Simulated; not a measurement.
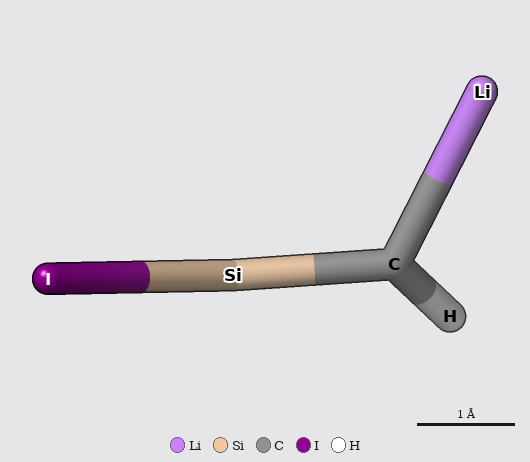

Starting geometry of the run.

Input:

```yaml
crystal:
  periodic: [false, false, false]
  atoms:
    - {symbol: Li, position_ang: [-0.951899, 1.463814, 1.305871]}
    - {symbol: Si, position_ang: [0.047100, -0.579046, -0.983378]}
    - {symbol: C, position_ang: [0.408655, 0.186493, 0.474882]}
    - {symbol: I, position_ang: [-1.223328, -2.217185, -2.124797]}
    - {symbol: H, position_ang: [1.432507, 0.549016, 0.712088]}
basis:
  gaussian: {orbitals: def2-TZVP}
total_charge: 1
hamiltonian: {xc: pbe0, dispersion: d4}
relax: {f_tol: 0.005, max_steps: 200}
```

Command:

```sh
dft run in.yaml --threads 2 --pin off --events-out ev --progress --plain --max-ram 4352MiB
```

What the program printed (its end):

```
mean field -17224.37763008 eV, -632.9842028030 hartree, gradient 2.2e-5 eV, S^2 0.000000; 1 other end points of the search recorded, 0 dependent functions left out
the calculation of the forces begins
reference -17224.37766300 eV, -632.9842040128 hartree; 24, 24 occupied and 114, 114 virtual orbitals, 1039 factors
Total energy: -17224.48916056 eV, -632.9883014724 hartree
Atom 0 at    -0.953034     1.413237     1.249356 Å, force    -0.000171    -0.000653    -0.000868 eV/Å
Atom 1 at     0.038772    -0.571951    -0.963955 Å, force    -0.000296     0.000270     0.001609 eV/Å
Atom 2 at     0.445295     0.162645     0.459266 Å, force    -0.001795    -0.000157     0.000501 eV/Å
Atom 3 at    -1.234494    -2.175533    -2.092429 Å, force    -0.000048     0.000098    -0.000637 eV/Å
Atom 4 at     1.416496     0.574695     0.732428 Å, force     0.002310     0.000443    -0.000605 eV/Å
Dipole moment:    -0.165546     1.773971     1.458441 e Å
```

Run time: the PBE0-D4/def2-TZVP run behind this (5 atoms in its input) took 43 s (wall time) on 2 threads of Arm Neoverse V1. The host was shared, so the time is rough. The program was a development build.
